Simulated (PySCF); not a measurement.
HfSe

```xyz
2

Hf    0.0000    0.0000   -0.7082
Se    0.0000    0.0000    1.5948
```

Core potentials replace the inner electrons of Hf.

The calculation used PBE0/def2-TZVPP, non-relativistic Hamiltonian with scalar-relativistic core potentials where named, at a bond length of 2.303 Å in PySCF.

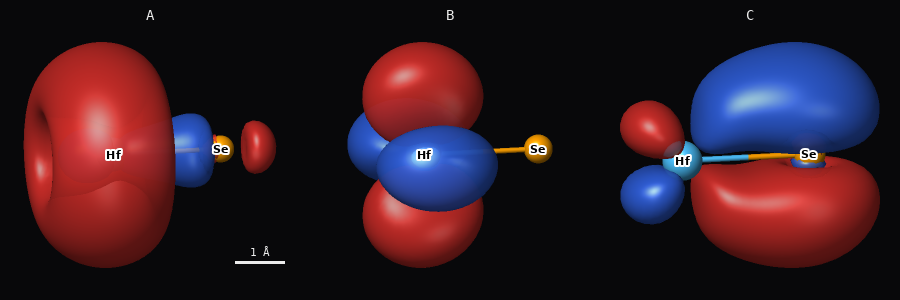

Figure 1. Three frontier orbitals, each drawn at the value that holds 80 % of its norm (red and blue are the two phases), in no order; of a degenerate pair one member is drawn.

Label each orbital by symmetry, say whether it is occupied, and order them by energy.

Answer. Orbital C: π, occupied, −7.12 eV; mainly on Se (75 %).
Orbital A: σ, occupied, −5.70 eV; mainly on Hf (95 %).
Orbital B: δ, empty, −2.59 eV; almost wholly on Hf.

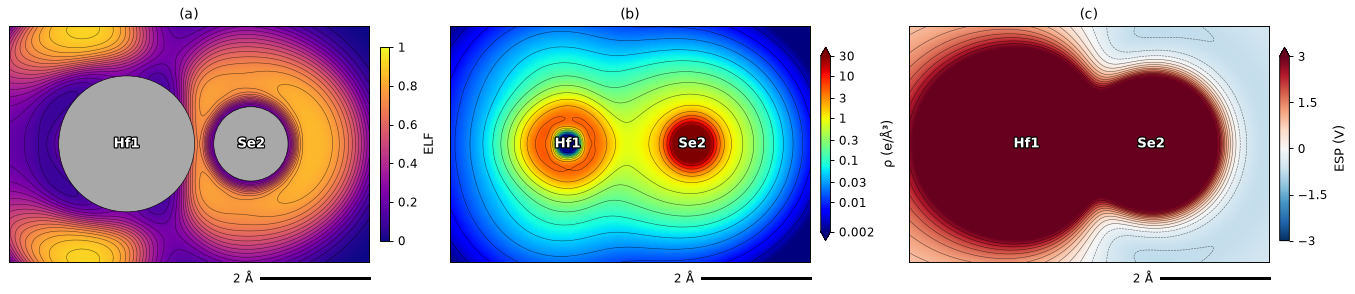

Figure 2. (a) electron localisation function; (b) electron density; (c) electrostatic potential on a plane that holds the molecular axis. Grey discs cover the atomic cores in the ELF map.

What does the map show?

Answer. The plane passes through Hf and Se nuclei. Hf–Se (2.30 Å): ρ is about 0.84 e/Å³ halfway; the ELF peaks at about 0.70 in the valence shell of Se, 1.0 Å from its nucleus, and is about 0.55 at the midpoint. In this plane, outside the dense part of the molecule, the potential is most negative (−0.8 V) near Se2.

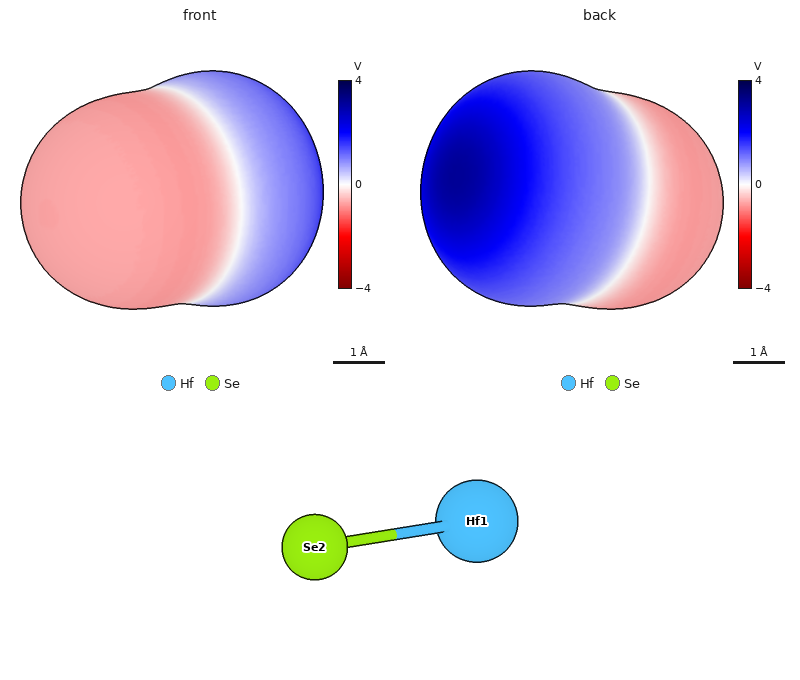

Figure 3. The molecular electrostatic potential painted on the density surface at 0.002 e/bohr³, seen from the front and from behind; the colour scale runs from red (negative) to blue (positive). The bare structure is drawn below in the same view.

Where is the surface potential most negative and most positive?

Answer. The most negative region (about −0.8 V) lies over Se2, the most positive (about +3.1 V) over Hf1.
